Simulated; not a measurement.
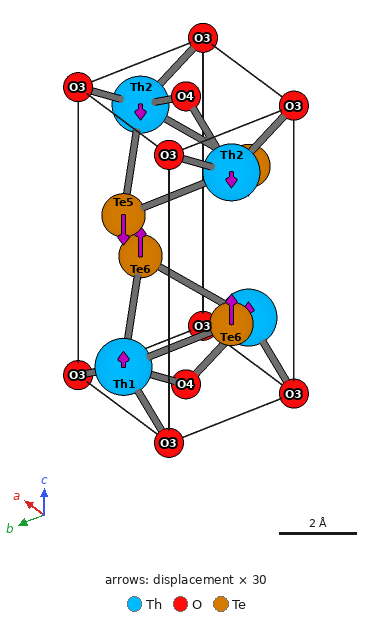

This is a relaxation of solid ThTeO (built on the PbFCl type) (coarse preliminary run). The starting structure is drawn; purple arrows show the displacements (the part carried along by the change of the cell is left out), magnified 30 times.

Style: ball-and-stick. Shown: the cell of the calculation, from a free direction.

Case: volume 24.227 Å^3/atom.

These are results of an electronic-structure code, DFT PBE, scalar-relativistic, plane waves, PAW, not measurements. Set-up: plane-wave cutoff 420 eV; k-point mesh 4 × 4 × 4; occupations gaussian; smearing width 0.05 eV; no spin polarisation; cell relaxed at fixed volume; force threshold 0.01 eV/Å; at most 40 steps.

> What did the optimiser do to the structure, and how much energy did it gain?

Over 2 accepted moves (4 points after the start) the energy falls by 1.0 meV per atom. Largest force component: 0.16 eV/Å at the start, 0.0055 eV/Å at the end. Pressure: 1.28 GPa at the start and 0.17 GPa at the end. The line search rejected the trial step at point 1 of the run. The SCF was repeated once at an unchanged geometry on a basis and grid sized afresh for the cell, which shifted the energy by less than 0.05 meV per atom at most. The largest moves relative to the cell, 0.032 Å, are those of Te5 and Te6. Te5 goes along −c. By element the largest moves are Te 0.032 Å, Th 0.017 Å. O stays in place. The drawn cell changes at constant volume: a = b 4.032 → 4.045 Å (+0.3 %), c 8.943 → 8.882 Å (−0.7 %). Some distances before and after: Th1–Te6 3.279 → 3.290 Å, Th1–O3 2.403 → 2.413 Å. The space group stays P4/nmm (No. 129). The run took 7.3 s on 8 threads of Arm Neoverse V1, on a shared host, peak memory 0.71 GiB.
